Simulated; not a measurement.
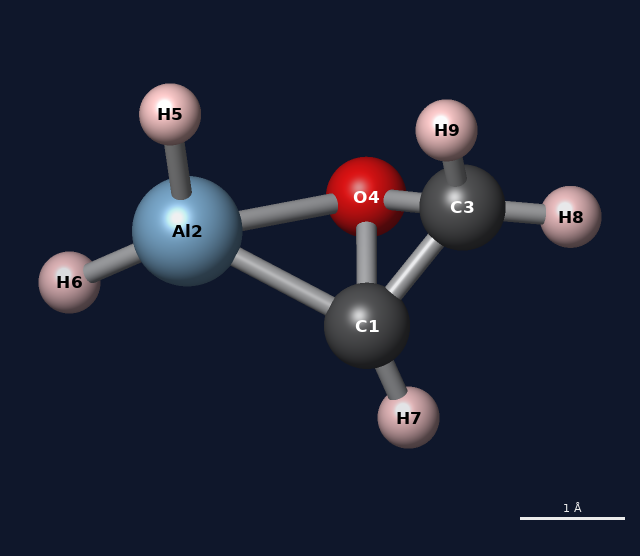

Numbered structure. The computed structure is the end point of a PBE-D4/def2-SVP optimisation. No frequency run is at hand to confirm it as a minimum.

### How are the neighbours of atom 4 arranged?

O4 has 3 neighbours (C1 at 1.58, Al2 at 2.02, C3 at 1.45 Å); the arrangement is trigonal pyramidal.

### What is the dihedral angle C3–C1–O4–Al2?

120° in size, that is anticlinal.

Timing: the run behind this (9 atoms in its input) needed 50 s of wall time on 2 threads of Intel Xeon Platinum 8488C. The host was shared, and the program was a development build.
